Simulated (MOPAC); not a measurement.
Geometry relaxation of SnH$_{3}$OF (part 1 of 2)

The run: geometry relaxation of SnH$_{3}$OF. Method and program: MNDO, closed shell (MOPAC 23.2.5).

The atoms were displaced at random from an optimised geometry.

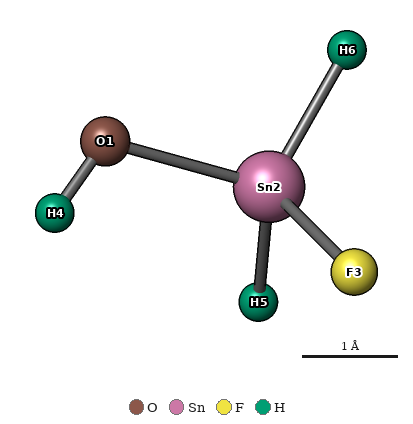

*The structure as given in the input (ball-and-stick view, seen at a tilt; atoms are numbered from 1 in the order of the input). Sticks mark near contacts.*

### Summary

| quantity | value |
| --- | --- |
| outcome | converged |
| total energy | −34.488601 hartree |
| dispersion energy | 0.000000 hartree |
| heat of formation | −59.42 kcal/mol |
| basis functions | 15 |
| largest force | 0.001 eV/Å |
| HOMO | −11.85 eV |
| LUMO | −1.67 eV |
| dipole moment | 2.42 D |
| hardware | 1 thread of Intel Xeon (Granite Rapids), 64 GiB of memory available, shared host |
| peak memory | 0.07 GiB |

### Notes

MOPAC's energies along a path are heats of formation.

### The input (mol.mop)
```
MNDO CYCLES=300 GRADIENTS DISP GNORM=0.02 SINGLET EF MULLIK AUX(PRECISION=6) T=10M THREADS=1
FH3OSn, MNDO
[OH][SnH2][F]
O     -1.409192    -0.321563    -0.417482
Sn     0.284282     0.251582     0.287473
F      1.385299    -1.312066     0.291413
H     -1.363562    -0.688668    -1.312320
H      1.108584     1.320196    -0.793996
H      0.018064     0.689903     1.889726
```

Run as:
```bash
mopac mol.mop
```

### The program's output
```
MOPAC v23.2.5
MNDO CALCULATION RESULTS

 *  MNDO       - The MNDO Hamiltonian to be used
 *  SINGLET    - SPIN STATE DEFINED AS A SINGLET
 *  EF         - USE EF ROUTINE FOR MINIMUM SEARCH
 *  THREADS=1  - MULTI-THREADING NOT USED
 *  CYCLES=    - DO A MAXIMUM OF 300 STEPS
 *  GNORM      - EXIT WHEN GRADIENT NORM DROPS BELOW 0.020
 *  AUX        - OUTPUT AUXILIARY INFORMATION
 *  GRADIENTS  - ALL GRADIENTS TO BE PRINTED
 *  DISP       - PRINT DISPERSION AND HYDROGEN BOND ENERGIES
 *  MULLIK     - THE MULLIKEN ANALYSIS TO BE PERFORMED
MNDO CYCLES=300 GRADIENTS DISP GNORM=0.02 SINGLET EF MULLIK AUX(PRECISION=6) T=10M THREADS=1
 FH3OSn, MNDO
 [OH][SnH2][F]
   ATOM   CHEMICAL          X               Y               Z
  NUMBER   SYMBOL      (ANGSTROMS)     (ANGSTROMS)     (ANGSTROMS)

     1       O         -1.40919200  *  -0.32156300  *  -0.41748200  *
     2      Sn          0.28428200  *   0.25158200  *   0.28747300  *
     3       F          1.38529900  *  -1.31206600  *   0.29141300  *
     4       H         -1.36356200  *  -0.68866800  *  -1.31232000  *
     5       H          1.10858400  *   1.32019600  *  -0.79399600  *
     6       H          0.01806400  *   0.68990300  *   1.88972600  *

          CARTESIAN COORDINATES

    NO.       ATOM           X           Y           Z

     1         O         -1.4092     -0.3216     -0.4175
     2        Sn          0.2843      0.2516      0.2875
     3         F          1.3853     -1.3121      0.2914
     4         H         -1.3636     -0.6887     -1.3123
     5         H          1.1086      1.3202     -0.7940
     6         H          0.0181      0.6899      1.8897

           Empirical Formula: H3 O Sn F  =     6 atoms

      MOLECULAR POINT GROUP   :   C1

 SINGLET STATE CALCULATION

      RHF CALCULATION, NO. OF DOUBLY OCCUPIED LEVELS = 10

          Geometry optimization using EF

          DIAGONAL MATRIX USED AS START HESSIAN
```

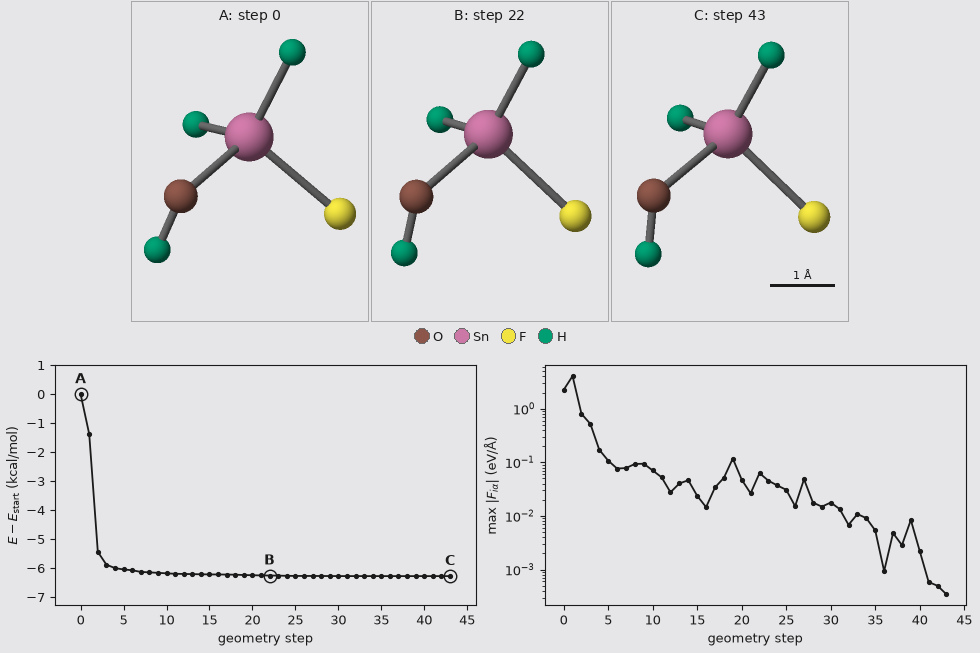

*Frames of the relaxation (ball-and-stick view, seen at a tilt) above the curves, on which the letters mark them (steps are counted from 0).*

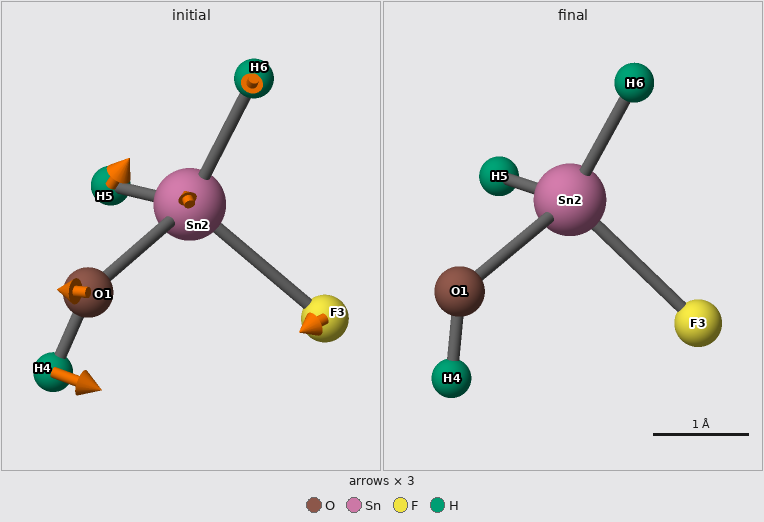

*Before (left) and after (right) the relaxation, at one scale (ball-and-stick view, seen at a tilt). The orange arrows give the displacements, magnified 3 times.*

The largest move after the best rigid fit is that of H4, 0.19 Å. Largest moves by element: H 0.19 Å, O 0.13 Å, F 0.12 Å, Sn 0.07 Å. Among the contacts that change: Sn2–H5 1.729 → 1.595 Å, Sn2–H6 1.682 → 1.593 Å, O1–Sn2 1.922 → 1.978 Å, O1–H4 0.968 → 0.936 Å. Among the angles that change: O1–Sn2–F3 105.3° → 101.3°, F3–Sn2–H5 103.4° → 106.6°, O1–Sn2–H6 106.7° → 108.9°. After 43 geometry steps the energy has fallen by 6.27 kcal/mol. The largest force component goes from 2.2 to 0.00035 eV/Å. (Atoms are counted from 1 in the order of the input.)

```
 CYCLE:     1 TIME:   0.004 TIME LEFT: 10.00M  GRAD.:   112.748 HEAT: -53.14542
 CYCLE:     2 TIME:   0.004 TIME LEFT: 10.00M  GRAD.:   146.347 HEAT: -54.52008
 CYCLE:     3 TIME:   0.000 TIME LEFT: 10.00M  GRAD.:    34.151 HEAT: -58.58160
 CYCLE:     4 TIME:   0.004 TIME LEFT: 10.00M  GRAD.:    19.489 HEAT: -59.02208
 CYCLE:     5 TIME:   0.000 TIME LEFT: 10.00M  GRAD.:     8.397 HEAT: -59.14147
 CYCLE:     6 TIME:   0.004 TIME LEFT: 10.00M  GRAD.:     4.554 HEAT: -59.18806
 CYCLE:     7 TIME:   0.000 TIME LEFT: 10.00M  GRAD.:     3.934 HEAT: -59.21397
 CYCLE:     8 TIME:   0.000 TIME LEFT: 10.00M  GRAD.:     4.231 HEAT: -59.27228
 CYCLE:     9 TIME:   0.004 TIME LEFT: 10.00M  GRAD.:     3.974 HEAT: -59.28824
 CYCLE:    10 TIME:   0.000 TIME LEFT: 10.00M  GRAD.:     3.250 HEAT: -59.30410
 CYCLE:    11 TIME:   0.000 TIME LEFT: 10.00M  GRAD.:     3.186 HEAT: -59.32145
 CYCLE:    12 TIME:   0.004 TIME LEFT: 10.00M  GRAD.:     2.144 HEAT: -59.33676
 CYCLE:    13 TIME:   0.000 TIME LEFT: 10.00M  GRAD.:     1.544 HEAT: -59.34276
 CYCLE:    14 TIME:   0.004 TIME LEFT: 10.00M  GRAD.:     1.894 HEAT: -59.34809
 CYCLE:    15 TIME:   0.000 TIME LEFT: 10.00M  GRAD.:     2.133 HEAT: -59.35421
 CYCLE:    16 TIME:   0.000 TIME LEFT: 10.00M  GRAD.:     1.241 HEAT: -59.35890
 CYCLE:    17 TIME:   0.004 TIME LEFT: 10.00M  GRAD.:     0.785 HEAT: -59.36047
 CYCLE:    18 TIME:   0.000 TIME LEFT: 10.00M  GRAD.:     1.721 HEAT: -59.36405
 CYCLE:    19 TIME:   0.000 TIME LEFT: 10.00M  GRAD.:     2.424 HEAT: -59.36801
 CYCLE:    20 TIME:   0.004 TIME LEFT: 10.00M  GRAD.:     5.332 HEAT: -59.37952
 CYCLE:    21 TIME:   0.000 TIME LEFT: 10.00M  GRAD.:     2.137 HEAT: -59.38662
 CYCLE:    22 TIME:   0.004 TIME LEFT: 10.00M  GRAD.:     1.295 HEAT: -59.39322
 CYCLE:    23 TIME:   0.000 TIME LEFT: 10.00M  GRAD.:     2.732 HEAT: -59.39716
 CYCLE:    24 TIME:   0.000 TIME LEFT: 10.00M  GRAD.:     2.074 HEAT: -59.40022
 CYCLE:    25 TIME:   0.004 TIME LEFT: 10.00M  GRAD.:     1.960 HEAT: -59.40713
 CYCLE:    26 TIME:   0.000 TIME LEFT: 10.00M  GRAD.:     1.139 HEAT: -59.41102
 CYCLE:    27 TIME:   0.004 TIME LEFT: 10.00M  GRAD.:     0.677 HEAT: -59.41168
 CYCLE:    28 TIME:   0.000 TIME LEFT: 10.00M  GRAD.:     1.855 HEAT: -59.41230
 CYCLE:    29 TIME:   0.000 TIME LEFT: 10.00M  GRAD.:     0.663 HEAT: -59.41332
 CYCLE:    30 TIME:   0.004 TIME LEFT: 10.00M  GRAD.:     0.696 HEAT: -59.41506
 CYCLE:    31 TIME:   0.000 TIME LEFT: 10.00M  GRAD.:     0.751 HEAT: -59.41610
 CYCLE:    32 TIME:   0.004 TIME LEFT: 10.00M  GRAD.:     0.529 HEAT: -59.41634
 CYCLE:    33 TIME:   0.000 TIME LEFT: 10.00M  GRAD.:     0.350 HEAT: -59.41648
 CYCLE:    34 TIME:   0.004 TIME LEFT: 10.00M  GRAD.:     0.508 HEAT: -59.41670
 CYCLE:    35 TIME:   0.000 TIME LEFT: 10.00M  GRAD.:     0.418 HEAT: -59.41710
 CYCLE:    36 TIME:   0.000 TIME LEFT: 10.00M  GRAD.:     0.319 HEAT: -59.41727
 CYCLE:    37 TIME:   0.004 TIME LEFT: 10.00M  GRAD.:     0.048 HEAT: -59.41733
 CYCLE:    38 TIME:   0.000 TIME LEFT: 10.00M  GRAD.:     0.202 HEAT: -59.41736
 CYCLE:    39 TIME:   0.004 TIME LEFT: 10.00M  GRAD.:     0.113 HEAT: -59.41737
 CYCLE:    40 TIME:   0.000 TIME LEFT: 10.00M  GRAD.:     0.353 HEAT: -59.41736
 CYCLE:    41 TIME:   0.004 TIME LEFT: 10.00M  GRAD.:     0.103 HEAT: -59.41738
 CYCLE:    42 TIME:   0.000 TIME LEFT: 10.00M  GRAD.:     0.025 HEAT: -59.41740
 CYCLE:    43 TIME:   0.004 TIME LEFT: 10.00M  GRAD.:     0.023 HEAT: -59.41740
 CYCLE:    44 TIME:   0.000 TIME LEFT: 10.00M  GRAD.:     0.020 HEAT: -59.41741

     GRADIENT =  0.01962 IS LESS THAN CUTOFF =  0.02000

 -------------------------------------------------------------------------------
 MNDO CYCLES=300 GRADIENTS DISP GNORM=0.02 SINGLET EF MULLIK AUX(PRECISION=6) T=10M THREADS=1
 FH3OSn, MNDO
 [OH][SnH2][F]

     GEOMETRY OPTIMISED USING EIGENVECTOR FOLLOWING (EF).
     SCF FIELD WAS ACHIEVED

                              MNDO CALCULATION

          FINAL HEAT OF FORMATION =        -59.41741 KCAL/MOL =    -248.60244 KJ/MOL

          TOTAL ENERGY            =     -21641.92354 KCAL/MOL = ELECTRONIC ENERGY + CORE-CORE REPULSION
          ENERGY OF ATOMS         =      21582.50613 KCAL/MOL
                              SUM =        -59.41741 KCAL/MOL
          DISPERSION ENERGY       =          0.00000 KCAL/MOL
                              SUM =        -59.41741 KCAL/MOL = FINAL HEAT OF FORMATION

          TOTAL ENERGY            =       -938.48263 EV
          ELECTRONIC ENERGY       =      -1792.07867 EV
          CORE-CORE REPULSION     =        853.59604 EV
          COSMO AREA              =        100.45 SQUARE ANGSTROMS
          COSMO VOLUME            =         87.99 CUBIC ANGSTROMS

          GRADIENT NORM           =          0.01962          =       0.00801 PER ATOM
          IONIZATION POTENTIAL    =         11.848202 EV
          HOMO LUMO ENERGIES (EV) =        -11.848 -1.667
          NO. OF FILLED LEVELS    =         10
          MOLECULAR WEIGHT        =        156.7115         POINT GROUP:  C1

          MOLECULAR DIMENSIONS (Angstroms)

            Atom       Atom       Distance
            H     6    H     4     3.67417
            F     3    H     5     2.79341
            O     1    F     3     2.25293

          SCF CALCULATIONS        =         46

          WALL-CLOCK TIME         =      0.078 SECONDS
          COMPUTATION TIME        =      0.034 SECONDS

       FINAL  POINT  AND  DERIVATIVES

   PARAMETER     ATOM    TYPE            VALUE        GRADIENT
      1          1  O    CARTESIAN X    -1.411097      0.000533  KCAL/ANGSTROM
      2          1  O    CARTESIAN Y    -0.320204     -0.005393  KCAL/ANGSTROM
      3          1  O    CARTESIAN Z    -0.472451      0.003592  KCAL/ANGSTROM
      4          2 Sn    CARTESIAN X     0.306103     -0.007836  KCAL/ANGSTROM
      5          2 Sn    CARTESIAN Y     0.281671      0.000785  KCAL/ANGSTROM
      6          2 Sn    CARTESIAN Z     0.302982      0.005780  KCAL/ANGSTROM
      7          3  F    CARTESIAN X     1.322522      0.007876  KCAL/ANGSTROM
      8          3  F    CARTESIAN Y    -1.325690      0.007620  KCAL/ANGSTROM
      9          3  F    CARTESIAN Z     0.252088     -0.007989  KCAL/ANGSTROM
     10          4  H    CARTESIAN X    -1.311380      0.002851  KCAL/ANGSTROM
     11          4  H    CARTESIAN Y    -0.939521     -0.003219  KCAL/ANGSTROM
     12          4  H    CARTESIAN Z    -1.167039     -0.004680  KCAL/ANGSTROM
     13          5  H    CARTESIAN X     1.043044     -0.001686  KCAL/ANGSTROM
     14          5  H    CARTESIAN Y     1.318262      0.002446  KCAL/ANGSTROM
     15          5  H    CARTESIAN Z    -0.659049      0.002227  KCAL/ANGSTROM
     16          6  H    CARTESIAN X     0.074769     -0.001739  KCAL/ANGSTROM
     17          6  H    CARTESIAN Y     0.669902     -0.002238  KCAL/ANGSTROM
     18          6  H    CARTESIAN Z     1.830942      0.001069  KCAL/ANGSTROM

   ATOM   CHEMICAL          X               Y               Z
  NUMBER   SYMBOL      (ANGSTROMS)     (ANGSTROMS)     (ANGSTROMS)

     1       O         -1.41109702  *  -0.32020368  *  -0.47245122  *
     2      Sn          0.30610319  *   0.28167148  *   0.30298177  *
     3       F          1.32252170  *  -1.32568988  *   0.25208842  *
     4       H         -1.31138041  *  -0.93952105  *  -1.16703850  *
     5       H          1.04304419  *   1.31826171  *  -0.65904908  *
     6       H          0.07476889  *   0.66990151  *   1.83094177  *

                             CARTESIAN COORDINATES

   1    O       -1.411097021    -0.320203684    -0.472451221
   2   Sn        0.306103185     0.281671481     0.302981772
   3    F        1.322521698    -1.325689879     0.252088424
   4    H       -1.311380413    -0.939521054    -1.167038504
   5    H        1.043044195     1.318261709    -0.659049076
   6    H        0.074768894     0.669901513     1.830941769

           Empirical Formula: H3 O Sn F  =     6 atoms

      MOLECULAR POINT GROUP   :   C1

                  EIGENVALUES
 -41.28532 -38.70046 -20.08305 -16.96957 -15.11930 -14.64516 -13.95942 -13.08923
 -12.51400 -11.84820  -1.66679   2.04772   2.18637   2.52294   6.46311

              NET ATOMIC CHARGES AND DIPOLE CONTRIBUTIONS

  ATOM NO.   TYPE          CHARGE      No. of ELECS.   s-Pop       p-Pop
    1          O          -0.443229        6.4432     1.82657     4.61665
    2         Sn           0.729302        3.2707     1.38161     1.88908
    3          F          -0.458176        7.4582     1.88541     5.57276
    4          H           0.180372        0.8196     0.81963
    5          H          -0.017149        1.0171     1.01715
    6          H           0.008880        0.9911     0.99112
 DIPOLE           X         Y         Z       TOTAL
 POINT-CHG.    -0.053     3.692     0.634     3.746
 HYBRID         0.372    -1.296    -0.661     1.501
 SUM            0.319     2.396    -0.027     2.417

          ATOMIC ORBITAL ELECTRON POPULATIONS

     Atom    s        px        py        pz
    1  O   1.82657   1.44745   1.63415   1.53505
    2 Sn   1.38161   0.54894   0.58285   0.75730
    3  F   1.88541   1.87403   1.72278   1.97595
    4  H   0.81963
    5  H   1.01715
    6  H   0.99112

           MULLIKEN POPULATION ANALYSIS

        MULLIKEN POPULATIONS AND CHARGES

      NO.  ATOM   POPULATION      CHARGE
        1    O     6.518791     -0.518791
        2   Sn     3.210942      0.789058
        3    F     7.503431     -0.503431
        4    H     0.775766      0.224234
        5    H     1.010692     -0.010692
        6    H     0.980379      0.019621

          Chemical-Potential Equalization

          Energy                    =                  NaN   kcal/mol
          Pot(1)                    =                  NaN   eV
          Dipole correction(1)      =                  NaN   au

 *                    *
 * JOB ENDED NORMALLY *
 *                    *

 TOTAL JOB TIME:             0.08 SECONDS

 == MOPAC DONE ==
```

### Trajectory as extended XYZ (Å, eV, eV/Å), 44 frames, from step=0 to step=43
```
6
Properties=species:S:1:pos:R:3:forces:R:3 step=0 energy=-2.30460
O    -1.4092   -0.3216   -0.4175   -1.0526  -1.2101  -2.2446
Sn    0.2843    0.2516    0.2875    2.1847   1.7850   0.7469
F     1.3853   -1.3121    0.2914   -0.3252   0.1525  -0.0224
H    -1.3636   -0.6887   -1.3123   -0.1637   0.6235   1.6120
H     1.1086    1.3202   -0.7940   -0.8836  -1.0310   1.0996
H     0.0181    0.6899    1.8897    0.2404  -0.3199  -1.1915
6
Properties=species:S:1:pos:R:3:forces:R:3 step=1 energy=-2.36421
O    -1.4369   -0.3545   -0.4503    0.1464   1.6942   4.0624
Sn    0.3015    0.2689    0.2991    0.3488   0.4321  -0.3358
F     1.3717   -1.3202    0.2822   -0.3311   0.2993   0.0283
H    -1.3712   -0.6791   -1.2573    0.2634  -1.6389  -3.9626
H     1.0927    1.2943   -0.7695   -0.5978  -0.6489   0.7941
H     0.0240    0.6844    1.8546    0.1703  -0.1378  -0.5864
6
Properties=species:S:1:pos:R:3:forces:R:3 step=2 energy=-2.54034
O    -1.4487   -0.3631   -0.4363    0.8021   0.0066  -0.4329
Sn    0.3108    0.2768    0.2997   -0.4423  -0.3612  -0.5674
F     1.3626   -1.3191    0.2812   -0.2164   0.2004   0.0346
H    -1.3700   -0.6963   -1.3207   -0.0487   0.2204   0.6607
H     1.0762    1.2674   -0.7227   -0.2027  -0.1252   0.2530
H     0.0247    0.6728    1.8131    0.1079   0.0591   0.0519
6
Properties=species:S:1:pos:R:3:forces:R:3 step=3 energy=-2.55944
O    -1.4269   -0.3485   -0.4257   -0.0459  -0.1602  -0.3526
Sn    0.3035    0.2661    0.2871   -0.0261   0.3144   0.5208
F     1.3611   -1.3058    0.2866    0.0433  -0.2629  -0.0116
H    -1.3688   -0.6935   -1.2971   -0.0600   0.0336   0.1576
H     1.0727    1.2638   -0.6814   -0.0322   0.1066  -0.0755
H     0.0266    0.6734    1.8200    0.1209  -0.0315  -0.2387
6
Properties=species:S:1:pos:R:3:forces:R:3 step=4 energy=-2.56462
O    -1.4257   -0.3532   -0.4293    0.0047   0.0172   0.0210
Sn    0.3029    0.2713    0.2924    0.1512  -0.1195  -0.0724
F     1.3613   -1.3145    0.2830   -0.1405   0.0461   0.0119
H    -1.3705   -0.6956   -1.2959   -0.0003  -0.0758  -0.1282
H     1.0714    1.2656   -0.6893   -0.0662   0.0597  -0.0039
H     0.0299    0.6741    1.7986    0.0511   0.0722   0.1716
6
Properties=species:S:1:pos:R:3:forces:R:3 step=5 energy=-2.56664
O    -1.4277   -0.3554   -0.4311    0.1076   0.0194  -0.0229
Sn    0.3048    0.2716    0.2929   -0.0244  -0.0363   0.0051
F     1.3586   -1.3138    0.2826   -0.0910  -0.0135   0.0106
H    -1.3712   -0.6978   -1.2995    0.0056  -0.0329  -0.0251
H     1.0697    1.2679   -0.6929   -0.0754   0.0345   0.0212
H     0.0313    0.6768    1.8092    0.0775   0.0287   0.0111
6
Properties=species:S:1:pos:R:3:forces:R:3 step=6 energy=-2.56776
O    -1.4252   -0.3563   -0.4317    0.0680   0.0017  -0.0504
Sn    0.3051    0.2717    0.2933   -0.0311   0.0177   0.0358
F     1.3558   -1.3140    0.2818   -0.0617  -0.0433   0.0099
H    -1.3715   -0.7007   -1.3001    0.0189  -0.0164   0.0084
H     1.0666    1.2708   -0.6926   -0.0707   0.0267   0.0219
H     0.0344    0.6796    1.8119    0.0767   0.0135  -0.0256
6
Properties=species:S:1:pos:R:3:forces:R:3 step=7 energy=-2.57029
O    -1.4165   -0.3623   -0.4350   -0.0260   0.0071  -0.0300
Sn    0.3064    0.2746    0.2952   -0.0743   0.0131   0.0696
F     1.3445   -1.3180    0.2781   -0.0135  -0.0435   0.0097
H    -1.3719   -0.7126   -1.3019    0.0781   0.0085   0.0412
H     1.0529    1.2818   -0.6884   -0.0216   0.0352  -0.0142
H     0.0486    0.6904    1.8174    0.0573  -0.0204  -0.0763
6
Properties=species:S:1:pos:R:3:forces:R:3 step=8 energy=-2.57098
O    -1.4131   -0.3635   -0.4364   -0.0738   0.0029  -0.0168
Sn    0.3065    0.2750    0.2965   -0.0405   0.0668  -0.0209
F     1.3404   -1.3191    0.2768    0.0134  -0.0609   0.0097
H    -1.3698   -0.7173   -1.3017    0.0933   0.0101   0.0372
H     1.0475    1.2884   -0.6895   -0.0302  -0.0030   0.0127
H     0.0552    0.6940    1.8151    0.0378  -0.0159  -0.0219
6
Properties=species:S:1:pos:R:3:forces:R:3 step=9 energy=-2.57167
O    -1.4112   -0.3650   -0.4373   -0.0871   0.0205   0.0186
Sn    0.3064    0.2765    0.2969   -0.0032  -0.0150  -0.0327
F     1.3375   -1.3224    0.2760   -0.0158   0.0121   0.0055
H    -1.3651   -0.7218   -1.3007    0.0942  -0.0029   0.0062
H     1.0414    1.2944   -0.6866   -0.0102  -0.0014  -0.0054
H     0.0624    0.6964    1.8143    0.0221  -0.0132   0.0079
```
